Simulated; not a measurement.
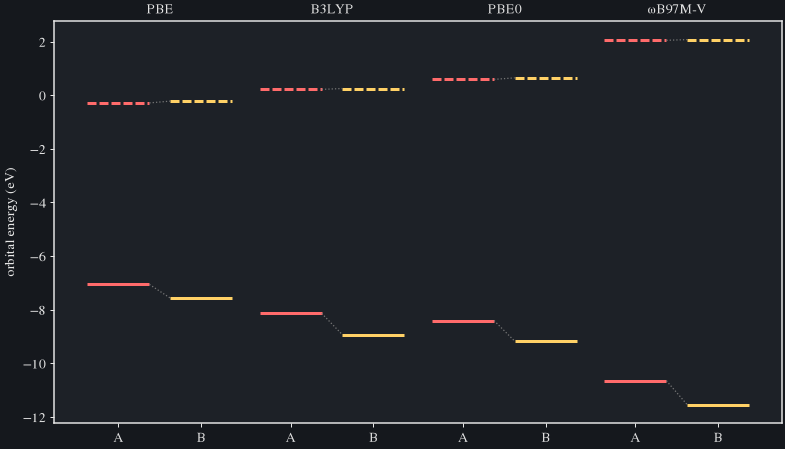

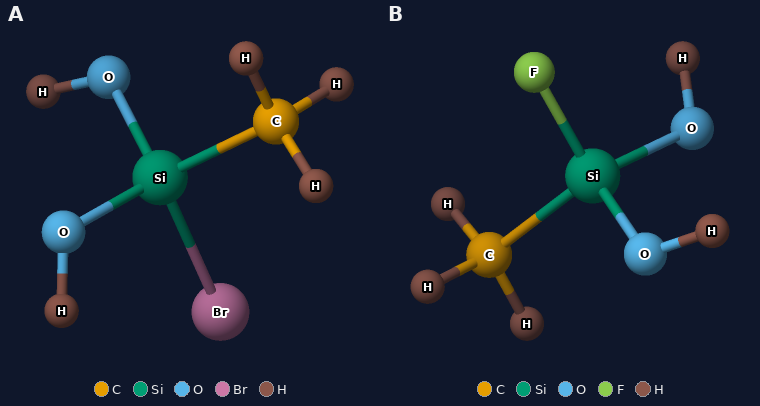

One change: A, CH₅BrO₂Si (SMILES C[Si](O)(O)Br), becomes B, CH₅FO₂Si (SMILES C[Si](O)(O)F). Br on Si is replaced by F. HOMO (solid) and LUMO (dashed) computed in def2-TZVPP at PBE0-D4/def2-TZVP geometries, both minima by their frequencies, gas phase. Empty levels above zero depend strongly on the basis.

What does the change do to HOMO and LUMO?

Answer. PBE: the HOMO falls by 0.51 eV, the LUMO rises by 0.07 eV, and the separation goes from 6.77 to 7.34 eV. B3LYP: the HOMO falls by 0.80 eV, the LUMO rises by 0.03 eV, and the separation goes from 8.36 to 9.18 eV. PBE0: the HOMO falls by 0.77 eV, the LUMO rises by 0.06 eV, and the separation goes from 9.00 to 9.82 eV. ωB97M-V: the HOMO falls by 0.89 eV, the LUMO rises by 0.02 eV, and the separation goes from 12.70 to 13.61 eV.

Do the functionals agree on the effect?

Answer. They agree on the direction for both levels; the HOMO shift lies between −0.89 and −0.51 eV and the LUMO shift between 0.02 and 0.07 eV, while the separations themselves differ by up to 6.3 eV between functionals.
